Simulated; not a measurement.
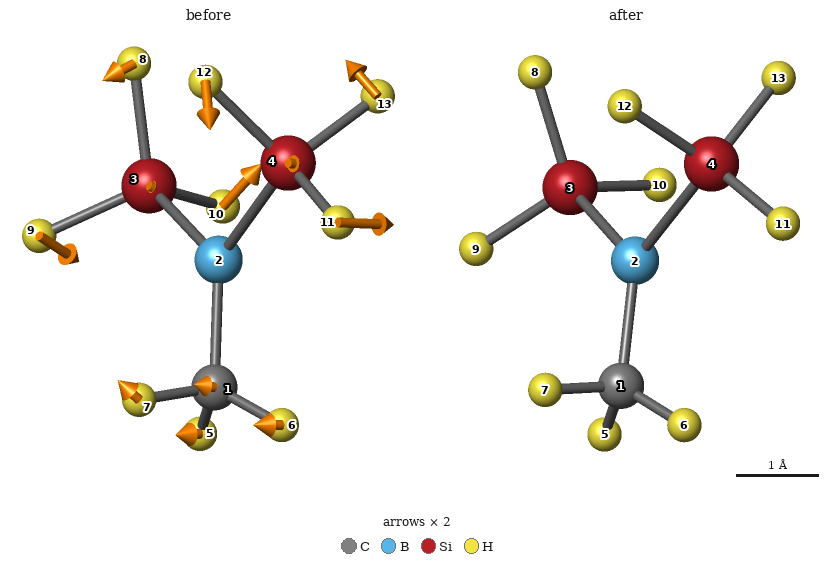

The structure of CH$_{9}$BSi$_{2}$ before (left) and after (right) a relaxation, at one scale. The orange arrows give the displacements, magnified 2 times.

The picture is a ball-and-stick view, seen from a free direction.

The start comes from PBE-D4/def2-SVP.

Level of theory: RKS PBE0-D4/def2-TZVP.

Input file:
```yaml
crystal:
  periodic: [false, false, false]
  atoms:
    - {symbol: C, position_ang: [-0.580240, 1.456238, -0.807733]}
    - {symbol: B, position_ang: [-0.058865, 0.151049, -0.124055]}
    - {symbol: Si, position_ang: [1.114546, 0.287907, 1.527223]}
    - {symbol: Si, position_ang: [-0.539957, -1.699821, -0.792120]}
    - {symbol: H, position_ang: [-0.020699, 2.389057, -0.592119]}
    - {symbol: H, position_ang: [-0.794863, 1.374962, -1.893097]}
    - {symbol: H, position_ang: [-1.584300, 1.585865, -0.323139]}
    - {symbol: H, position_ang: [1.304819, -0.994485, 2.294965]}
    - {symbol: H, position_ang: [0.601090, 1.336049, 2.487691]}
    - {symbol: H, position_ang: [2.482409, 0.749308, 1.072390]}
    - {symbol: H, position_ang: [-1.422716, -1.741426, -2.016360]}
    - {symbol: H, position_ang: [-1.218672, -2.490771, 0.301970]}
    - {symbol: H, position_ang: [0.737749, -2.438731, -1.120918]}
basis:
  gaussian: {orbitals: def2-TZVP}
hamiltonian: {xc: pbe0, dispersion: d4}
relax: {f_tol: 0.005, max_steps: 150}
```

Command:
```bash
dft run in.yaml --threads 2 --pin off --events-out ev --progress --plain --max-ram 22528MiB --backend cuda --devices 0, --max-vram 18GiB
```

**What changed between the two?**

H11 moves most after the best rigid fit: 0.45 Å. Largest moves by element: H 0.45 Å, C 0.15 Å, Si 0.11 Å, B 0.02 Å. Among the contacts that change: Si3–H10 1.514 → 1.495 Å, Si3–H8 1.507 → 1.489 Å, C1–H5 1.109 → 1.093 Å, C1–H7 1.122 → 1.106 Å. Bond angles that change, for instance: B2–Si4–H12 110.3° → 107.2°, B2–Si4–H13 108.5° → 111.5°. After 20 accepted moves (22 points after the start) the energy has fallen by 0.039 eV. Largest force component: 0.52 eV/Å at the start, 0.0014 eV/Å at the end. The line search rejected the trial steps at points 14, 16 of the run, counted from 0. The forces were under the threshold at step 4 (counted from 0), but the run went on from there. The run took about 60 s of wall time on a shared GPU.

Hardware: one NVIDIA H100 GPU, with 2 threads of AMD EPYC 7R13. The host and GPU were shared, and the program was a development build.
